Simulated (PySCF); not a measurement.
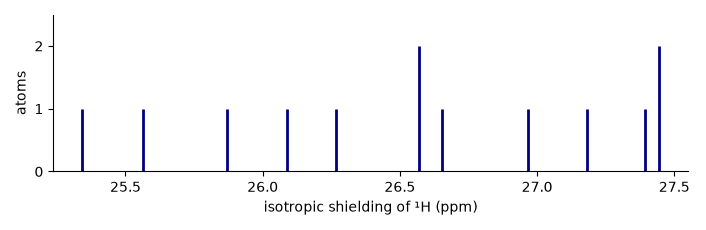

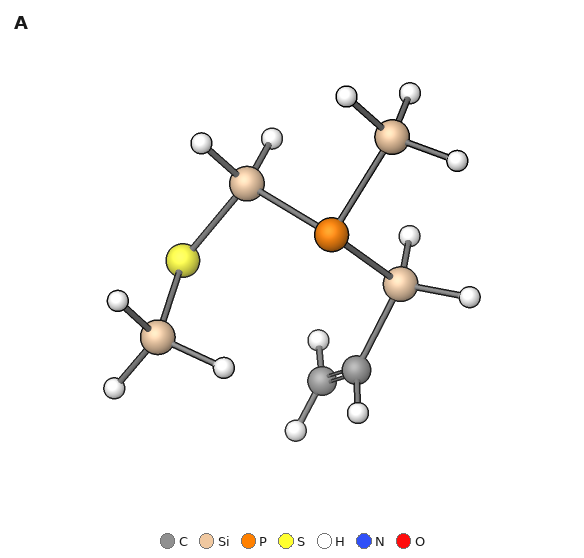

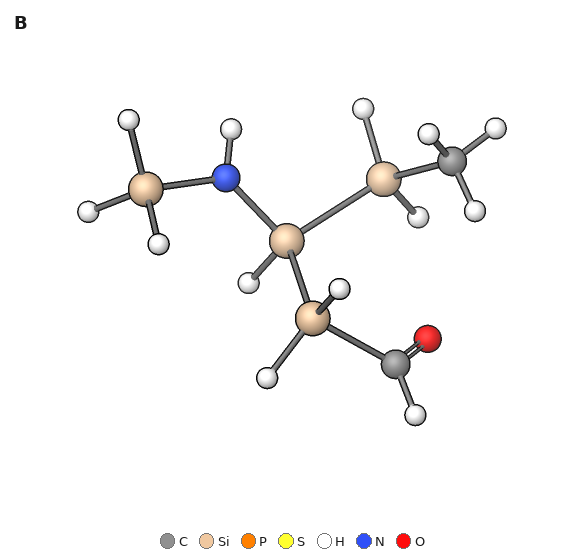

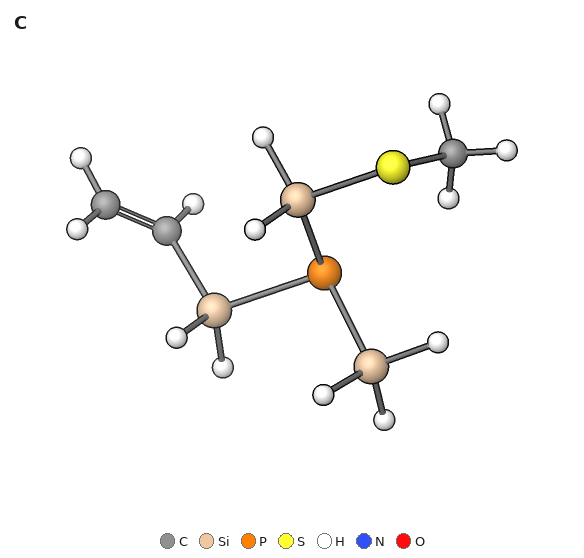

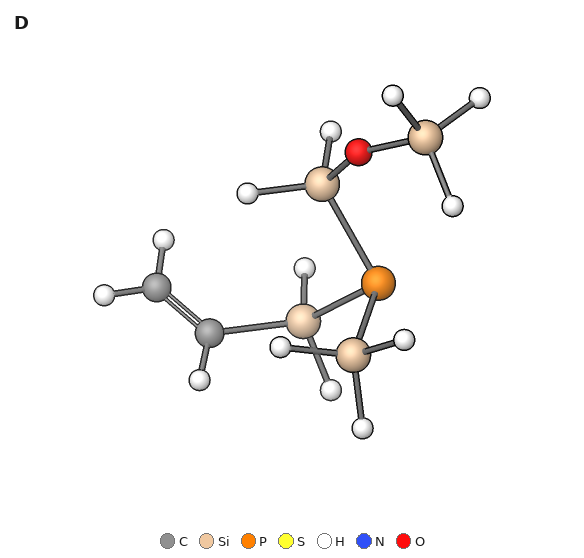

The sticks are computed shieldings of one of the molecules, for one fixed geometry (GFN2-xTB) with near-equal lines merged to their mean. Low shielding means a high chemical shift. Method: GIAO PBE0/pcSseg-1 NMR shielding, non-relativistic, gas phase (PySCF 2.14.0).

**Match the spectrum to a structure.**

D, `C=C[SiH2]P([SiH3])[SiH2]O[SiH3]`. Its 13 H atoms give lines at 25.34, 25.56, 25.87, 26.09, 26.27, 26.57 (2 atoms), 26.66, 26.97, 27.18, 27.39, 27.44 (2 atoms) ppm.

The geometry is semi-empirical. Around P, Si such bond lengths and angles can be off by a tenth of an ångström or more and by several degrees, and values that hang on the shape move with them.

Run times: 4 timed runs behind this (PBE0/pcSseg-1 NMR shielding; inputs of 21 atoms) needed 47 to 89 s of wall time each, on one thread of Arm Neoverse N1 or Arm Neoverse V2. The hosts were shared, so the times are rough.
